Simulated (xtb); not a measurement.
# Run report: C3H2F4, energy and gradient calculation

- system: C3H2F4, SMILES FC(F)=CC(F)F
- method: GFN2-xTB, GBSA solvent thf (xtb 6.7.1)

The geometry was optimised with GFN2-xTB.

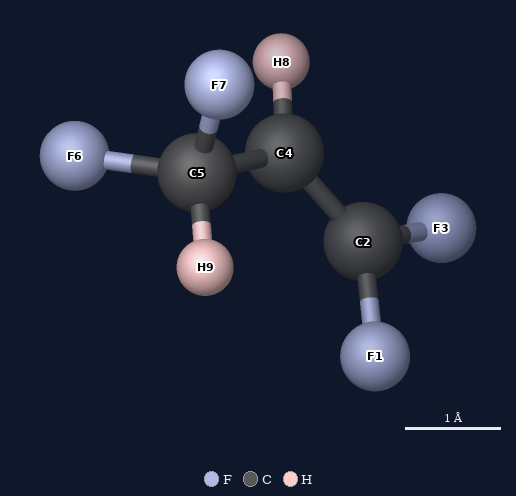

**Figure 1.** The structure (ball-and-stick view, seen at a tilt; atoms are numbered from 1 in the order of the input). Bond lengths as drawn: C–C 1.32 to 1.50 Å, C–F 1.32 to 1.35 Å and C–H 1.08 to 1.10 Å.

Input file (input.xyz)
```
9

F      1.03074    -1.52485     0.95741
C      0.14175    -1.36002    -0.00546
F     -0.19204    -2.52821    -0.51299
C     -0.34479    -0.20107    -0.40585
C      0.06461     1.10459     0.20216
F     -1.01538     1.74594     0.70929
F      0.57435     1.92559    -0.74683
H     -1.07000    -0.16550    -1.20230
H      0.81076     1.00352     1.00455
```

File xcontrol
```
$chrg 0
$spin 0
$gbsa
   gbsagrid=extreme
$end
```

Run on 1 thread of Intel Xeon @ 2.70GHz, 189 GiB of memory available, shared host.

Launch command:
```bash
xtb input.xyz --gfn 2 --input xcontrol --gbsa thf --grad > run.log 2> xtb.err
```

Log
```
* xtb version 6.7.1
   ID    Z sym.   atoms
    1    9 F      1, 3, 6, 7
    2    6 C      2, 4, 5
    3    1 H      8, 9

           -------------------------------------------------
          |                Calculation Setup                |
           -------------------------------------------------

          program call               : xtb input.xyz --gfn 2 --input xcontrol --gbsa thf --grad
          coordinate file            : input.xyz
          omp threads                :                     1

           -------------------------------------------------
          |                 G F N 2 - x T B                 |
           -------------------------------------------------

      * Hamiltonian:
        H0-scaling (s, p, d)           1.850000    2.230000    2.230000
        zeta-weighting                 0.500000
      * Dispersion:
        s8                             2.700000
        a1                             0.520000
        a2                             5.000000
        s9                             5.000000
      * Repulsion:
        kExp                           1.500000    1.000000
        rExp                           1.000000
      * Coulomb:
        alpha                          2.000000
        third order                    shell-resolved
        anisotropic                    true
        a3                             3.000000
        a5                             4.000000
        cn-shift                       1.200000
        cn-exp                         4.000000
        max-rad                        5.000000

      * Solvation model:               GBSA
        Solvent                        thf
        Parameter file                 internal GFN2-xTB/GBSA
        Dielectric constant                7.6000E+00
        Reference state                gsolv [1 M gas/solution]
        Free energy shift                  3.3994E-03 Eh       2.1331E+00 kcal/mol
        Temperature                        2.9815E+02 K
        Density                            8.8300E-01 kg/L
        Solvent mass                       7.2106E+01 g/mol
        Interaction kernel             Still
        Born radius scaling (c1)           1.5128E+00
        Born radii integrator          GBOBC
        Born offset                        6.0704E-04 a0       1.1471E-03 AA
        H-bond correction              true
        Ion screening                  false
        Surface tension                    1.0000E-05 Eh       1.5569E+01 dyn/cm
        Grid points                              5810 per atom

          ...................................................
          :                      SETUP                      :
          :.................................................:
          :  # basis functions                  30          :
          :  # atomic orbitals                  30          :
          :  # shells                           16          :
          :  # electrons                        42          :
          :  max. iterations                   250          :
          :  Hamiltonian                  GFN2-xTB          :
          :  restarted?                      false          :
          :  GBSA solvation                   true          :
          :  PC potential                    false          :
          :  electronic temp.          300.0000000     K    :
          :  accuracy                    1.0000000          :
          :  -> integral cutoff          0.2500000E+02      :
          :  -> integral neglect         0.1000000E-07      :
          :  -> SCF convergence          0.1000000E-05 Eh   :
          :  -> wf. convergence          0.1000000E-03 e    :
          :  Broyden damping             0.4000000          :
          :  net charge                          0          :
          :  unpaired electrons                  0          :
          ...................................................

 iter      E             dE          RMSdq      gap      omega  full diag
   1    -26.4185552 -0.264186E+02  0.535E+00    5.76       0.0  T
   2    -26.4709188 -0.523636E-01  0.335E+00    5.17       1.0  T
   3    -26.4874837 -0.165649E-01  0.185E+00    5.35       1.0  T
   4    -26.4940366 -0.655293E-02  0.547E-01    5.24       1.0  T
   5    -26.4948130 -0.776376E-03  0.103E-01    5.26       1.0  T
   6    -26.4948166 -0.361783E-05  0.407E-02    5.26       1.0  T
   7    -26.4948175 -0.922228E-06  0.918E-03    5.26       3.6  T
   8    -26.4948176 -0.775449E-07  0.160E-03    5.26      20.8  T
   9    -26.4948176 -0.145520E-07  0.444E-04    5.26      75.1  T
  10    -26.4948176 -0.150077E-09  0.149E-04    5.26     223.1  T

   *** convergence criteria satisfied after 10 iterations ***

         #    Occupation            Energy/Eh            Energy/eV
      -------------------------------------------------------------
         1        2.0000           -0.8898327             -24.2136
       ...           ...                  ...                  ...
        15        2.0000           -0.5499418             -14.9647
        16        2.0000           -0.5353903             -14.5687
        17        2.0000           -0.5330396             -14.5047
        18        2.0000           -0.5246337             -14.2760
        19        2.0000           -0.5187106             -14.1148
        20        2.0000           -0.4855800             -13.2133
        21        2.0000           -0.4676335             -12.7250 (HOMO)
        22                         -0.2742859              -7.4637 (LUMO)
        23                         -0.0011587              -0.0315
        24                          0.0380646               1.0358
        25                          0.0577077               1.5703
        26                          0.0667808               1.8172
       ...                                ...                  ...
        30                          0.5819344              15.8352
      -------------------------------------------------------------
                  HL-Gap            0.1933477 Eh            5.2613 eV
             Fermi-level           -0.3709597 Eh          -10.0943 eV

 SCC (total)                   0 d,  0 h,  0 min,  0.011 sec
 SCC setup                      ...        0 min,  0.002 sec ( 21.608%)
 Dispersion                     ...        0 min,  0.000 sec (  0.511%)
 classical contributions        ...        0 min,  0.000 sec (  0.159%)
 integral evaluation            ...        0 min,  0.001 sec ( 13.541%)
 iterations                     ...        0 min,  0.004 sec ( 36.311%)
 molecular gradient             ...        0 min,  0.003 sec ( 26.718%)
 printout                       ...        0 min,  0.000 sec (  1.051%)

         :::::::::::::::::::::::::::::::::::::::::::::::::::::
         ::                     SUMMARY                     ::
         :::::::::::::::::::::::::::::::::::::::::::::::::::::
         :: total energy             -26.347078932544 Eh    ::
         :: total w/o Gsasa/hb       -26.344891406178 Eh    ::
         :: gradient norm              0.008834385566 Eh/a0 ::
         :: HOMO-LUMO gap              5.261257856654 eV    ::
         ::.................................................::
         :: SCC energy               -26.494815791195 Eh    ::
         :: -> isotropic ES            0.050682429017 Eh    ::
         :: -> anisotropic ES          0.002066077258 Eh    ::
         :: -> anisotropic XC         -0.018308965943 Eh    ::
         :: -> dispersion             -0.004181875435 Eh    ::
         :: -> Gsolv                  -0.005977146532 Eh    ::
         ::    -> Gelec               -0.003789620166 Eh    ::
         ::    -> Gsasa               -0.004326446082 Eh    ::
         ::    -> Ghb                 -0.001260445342 Eh    ::
         ::    -> Gshift               0.003399365057 Eh    ::
         :: repulsion energy           0.147736858651 Eh    ::
         :: add. restraining           0.000000000000 Eh    ::
         :: total charge               0.000000000000 e     ::
         :::::::::::::::::::::::::::::::::::::::::::::::::::::

           -------------------------------------------------
          |                Property Printout                |
           -------------------------------------------------

    * Orbital Energies and Occupations

         #    Occupation            Energy/Eh            Energy/eV
      -------------------------------------------------------------
         1        2.0000           -0.8898327             -24.2136
       ...           ...                  ...                  ...
         9        2.0000           -0.6212229             -16.9043
        10        2.0000           -0.6175117             -16.8033
        11        2.0000           -0.6013628             -16.3639
        12        2.0000           -0.5983550             -16.2821
        13        2.0000           -0.5608053             -15.2603
        14        2.0000           -0.5587426             -15.2042
        15        2.0000           -0.5499418             -14.9647
        16        2.0000           -0.5353903             -14.5687
        17        2.0000           -0.5330396             -14.5047
        18        2.0000           -0.5246337             -14.2760
        19        2.0000           -0.5187106             -14.1148
        20        2.0000           -0.4855800             -13.2133
        21        2.0000           -0.4676335             -12.7250 (HOMO)
        22                         -0.2742859              -7.4637 (LUMO)
        23                         -0.0011587              -0.0315
        24                          0.0380646               1.0358
        25                          0.0577077               1.5703
        26                          0.0667808               1.8172
        27                          0.1040775               2.8321
        28                          0.1811204               4.9285
        29                          0.3427702               9.3273
        30                          0.5819344              15.8352
      -------------------------------------------------------------
                  HL-Gap            0.1933477 Eh            5.2613 eV
             Fermi-level           -0.3709597 Eh          -10.0943 eV

     #   Z          covCN         q      C6AA      α(0)
     1   9 F        0.789    -0.176    10.989     3.916
     2   6 C        2.555     0.339    21.303     7.544
     3   9 F        0.789    -0.167    10.896     3.899
     4   6 C        2.892    -0.112    30.834     9.104
     5   6 C        3.473     0.309    17.585     6.284
     6   9 F        0.788    -0.226    11.503     4.006
     7   9 F        0.788    -0.225    11.502     4.006
     8   1 H        0.926     0.158     1.339     1.810
     9   1 H        0.923     0.100     1.786     2.090

 Mol. C6AA /au·bohr⁶  :        899.254987
 Mol. C8AA /au·bohr⁸  :      19639.228125
 Mol. α(0) /au        :         42.659699

Wiberg/Mayer (AO) data.
largest (>0.10) Wiberg bond orders for each atom

 ---------------------------------------------------------------------------
     #   Z sym  total        # sym  WBO       # sym  WBO       # sym  WBO
 ---------------------------------------------------------------------------
     1   9 F    1.159 --     2 C    0.992
     2   6 C    3.831 --     4 C    1.792     3 F    1.001     1 F    0.992
     3   9 F    1.169 --     2 C    1.001
     4   6 C    3.961 --     2 C    1.792     5 C    0.993     8 H    0.940
     5   6 C    3.846 --     4 C    0.993     9 H    0.943     7 F    0.943
                             6 F    0.942
     6   9 F    1.043 --     5 C    0.942
     7   9 F    1.044 --     5 C    0.943
     8   1 H    0.975 --     4 C    0.940
     9   1 H    0.990 --     5 C    0.943
 ---------------------------------------------------------------------------

Topologies differ in total number of bonds
Writing topology from bond orders to xtbtopo.mol

molecular dipole:
                 x           y           z       tot (Debye)
 q only:       -0.059      -0.305      -0.110
   full:        0.001      -0.364      -0.052       0.933
molecular quadrupole (traceless):
                xx          xy          yy          xz          yz          zz
 q only:        2.674       2.166      -6.085       1.832       1.500       3.412
  q+dip:        3.026       2.090      -6.959       2.970       1.395       3.934
   full:        3.253       2.373      -7.302       2.110       1.542       4.049

           -------------------------------------------------
          | TOTAL ENERGY              -26.347078932544 Eh   |
          | GRADIENT NORM               0.008834385566 Eh/α |
          | HOMO-LUMO GAP               5.261257856654 eV   |
           -------------------------------------------------

------------------------------------------------------------------------
------------------------------------------------------------------------
 total:
 *  cpu-time:     0 d,  0 h,  0 min,  0.027 sec
 * ratio c/w:     0.985 speedup
 SCF:
 *  cpu-time:     0 d,  0 h,  0 min,  0.011 sec
 * ratio c/w:     0.990 speedup
```

Standard error
```
normal termination of xtb
```

Summary

```json
{"quantity": "outcome", "value": "converged"}
{"quantity": "electrons treated", "value": "42"}
{"quantity": "total energy", "value": "−26.347079 hartree"}
{"quantity": "dispersion energy", "value": "−0.004182 hartree"}
{"quantity": "solvation energy", "value": "−0.005977 hartree"}
{"quantity": "basis functions", "value": "30"}
{"quantity": "largest force", "value": "0.287 eV/Å"}
{"quantity": "HOMO", "value": "−12.72 eV"}
{"quantity": "LUMO", "value": "−7.46 eV"}
{"quantity": "dipole moment", "value": "0.93 D"}
{"quantity": "peak memory", "value": "0.072 GiB"}
```
